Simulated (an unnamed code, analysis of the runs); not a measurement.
# Transmission past a defect: Pt wire along [110], 2 atoms a period, NO placed on top of one Pt, part 3 of 3

What does the defect do to the conductance?

unnamed code; DFT PBE, plane waves, PAW; relaxation of a wire's period (the session's first sound run).

So far, conductance of the lead as this run defines it (G₀): step 3 (bands of the perfect wire) 6.84.

### Step 5. The open system (continued)

Level of this step: DFT PBE, plane waves, PAW; transmission of a junction in a wire (unnamed code).

Open channels of the lead, one spin against energy, zero at the Fermi level:

| energy (eV) | open channels of the lead, one spin |
| --- | --- |
| -1.395 | 7 |
| -1.185 | 7 |
| -1.010 | 8 |
| -0.800 | 8 |
| -0.590 | 8 |
| -0.415 | 6 |
| -0.205 | 6 |
| 0.005 | 7 |
| 0.215 | 5 |
| 0.390 | 4 |
| 0.600 | 3 |
| 0.810 | 3 |
| 0.985 | 3 |
| 1.195 | 2 |
| 1.405 | 2 |

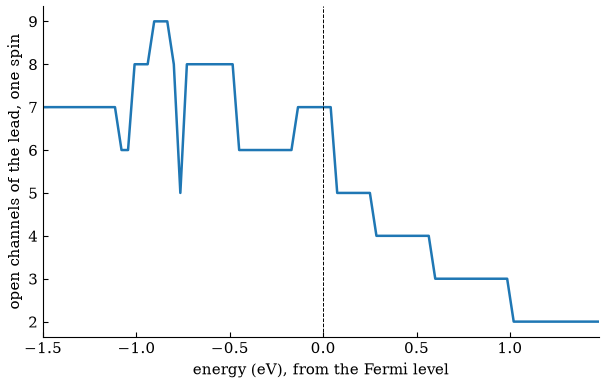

Open channels of the lead, one spin against energy.

By hand: the program gives 2.5486 × 10^14 S/m² over the cell's cross-section of 72.07 Å² = 7.207 × 10^-19 m², so one cell conducts 1.837 × 10^-4 S. Divided by G0 = 2e²/h = 7.748 × 10^-5 S this is 2.37 G0, a resistance of 5.44 kΩ.

The conductance is 2.37 G₀, with 7 channels a spin open in the lead. The lead's Hamiltonian steps by 34.4 meV, which the program calls too much for a lead. The largest term of the program's error estimate is 7 %, from the steps of its leads' Hamiltonians or their offsets.

### Step 6. Conductance and thermopower from T(E)

This step: Landauer integrals over the computed T(E), interpolated linearly between its energies (analysis of the runs above).

Conductance and thermopower are moments of T(E) over the thermal window; sliding the window along E stands for a gate that leaves T(E) rigid.

This step gave:

| Item | Value |
| --- | --- |
| conductance at 300 K, interpolated from T(E) | 2.389 G₀ |
| thermopower at 300 K | 4.601 μV/K |
| Lorenz number over L0 | 0.9498 |

T(E) held rigid; rough near sharp steps of T(E). The conductance at 300 K by shift of the leads' level:

| shift of the leads' level (eV) | conductance at 300 K (G₀) |
| --- | --- |
| -1.150 | 3.31 |
| -1.000 | 3.01 |
| -0.900 | 2.50 |
| -0.750 | 2.07 |
| -0.600 | 2.02 |
| -0.450 | 1.81 |
| -0.350 | 1.91 |
| -0.200 | 2.21 |
| -0.050 | 2.42 |
| 0.050 | 2.26 |
| 0.200 | 1.88 |
| 0.350 | 1.34 |
| 0.450 | 1.26 |
| 0.600 | 1.34 |
| 0.750 | 1.31 |
| 0.900 | 1.1 |
| 1.000 | 0.872 |
| 1.150 | 0.931 |

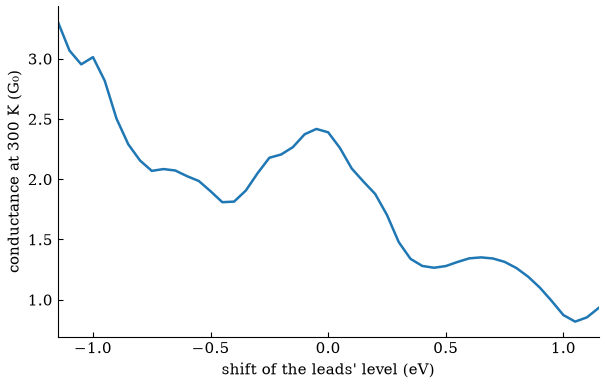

Conductance at 300 K against shift of the leads' level.

T(E) held rigid; rough near sharp steps of T(E). The thermopower at 300 K by shift of the leads' level:

| shift of the leads' level (eV) | thermopower at 300 K (μV/K) |
| --- | --- |
| -1.0 | 3.37 |
| -0.8 | 7.89 |
| -0.6 | 2.91 |
| -0.4 | -4.17 |
| -0.2 | -2.22 |
| 0.0 | 4.60 |
| 0.2 | 10.5 |
| 0.4 | 4.20 |
| 0.6 | -2.03 |
| 0.8 | 7.13 |
| 1.0 | 15.1 |

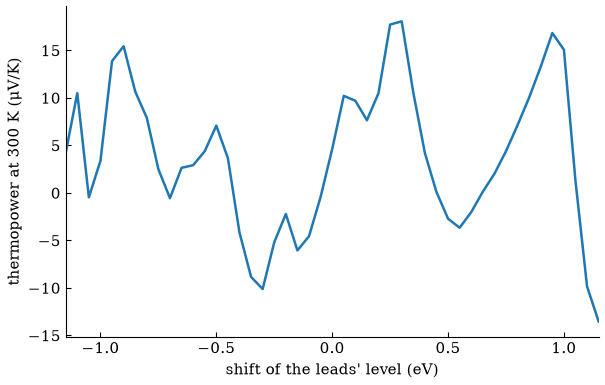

Thermopower at 300 K against shift of the leads' level.

The two levels move by half the bias each and T(E) is held rigid. Current from the zero-bias T(E) against bias:

| bias (V) | current from the zero-bias T(E) (μA) |
| --- | --- |
| 0.000 | 0 |
| 0.100 | 18.4 |
| 0.200 | 36.1 |
| 0.300 | 53.0 |
| 0.400 | 69.0 |
| 0.500 | 84.5 |
| 0.600 | 98.9 |
| 0.700 | 112 |
| 0.800 | 124 |
| 0.900 | 136 |
| 1.000 | 148 |
| 1.100 | 161 |
| 1.200 | 174 |
| 1.300 | 187 |
| 1.400 | 200 |
| 1.500 | 213 |
| 1.600 | 226 |
| 1.700 | 240 |
| 1.800 | 254 |
| 1.900 | 268 |
| 2.000 | 283 |

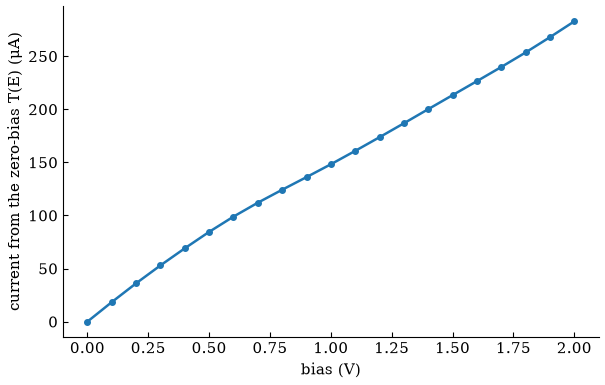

Current from the zero-bias T(E) against bias.

By hand, Mott's formula: S = −(π²k²T/3e) d ln T/dE, and π²k²T/3e = 7.33 μV/K × eV at 300 K. The computed T is 2.44 at -0.065 eV and 2.09 at +0.075 eV, so d ln T/dE ≈ -1.09 per eV and S ≈ 8.01 μV/K, against 4.60 from the integrals. The two differ since ln T is not straight over the thermal window.

The thermopower is 4.60 μV/K. The Lorenz ratio is 0.95, where the Wiedemann-Franz law gives 1. Moving the level by up to 0.1 eV either way gives -4.6 to 10 μV/K.

### Step 7. What came out

| Item | Value |
| --- | --- |
| conductance of the perfect wire | 6.84 G₀ |
| conductance, NO placed on top of one Pt | 2.37 G₀ |
| thermopower, NO placed on top of one Pt | 4.60 μV/K |

In words: Summed over the computed window, 36 % of the lead's open channels pass the defect; the conductance at 300 K is 2.37 G₀. With NO placed on top of one Pt, 36 % of the conductance of that run's own lead (6.57 G₀) is left. Transport is coherent and elastic here: the atoms are frozen, so scattering by vibrations plays no part. In the perfect wire the moments were started parallel, and no opposed start was run. With NO placed on top of one Pt several atoms of the wire itself moved far in the relaxation, so the changed stretch between the held leads may scatter as well as the defect. Adsorbates are named by the site where they were placed; the distances after each relaxation show where they ended. The free region is short: held atoms still bear up to 0.7 eV/Å after a relaxation. Spin-orbit coupling is left out, which matters for the bands of heavy atoms. In 1 run the program finds the step of the lead's Hamiltonian too large, so longer leads may change the transmission. A junction with open d shells ran without spin, after the few moments seeded in its relaxation died away; moments on all d atoms were not tried. A cell with an odd number of electrons ran without spin; a level of the scatterer near the Fermi level could split if spin were allowed. The program marked the mesh across the current as unconverged: one point across may be too few, as where atoms come near their images or a face has no vacuum.

Cost of the run (unnamed code, SCF, transmission and DOS, PBE, Pt18NO, 20 atoms, k-mesh 1×1×4, cutoff 420 eV): 36 s of wall time on 1 × NVIDIA GB200 (shared by up to 2 runs) with 16 threads of Arm Neoverse V2, shared host.

[Hosts, paths, dates, database ids (printed as entryN), source tags and the programs' standing remarks are cut or masked in the printed files.]
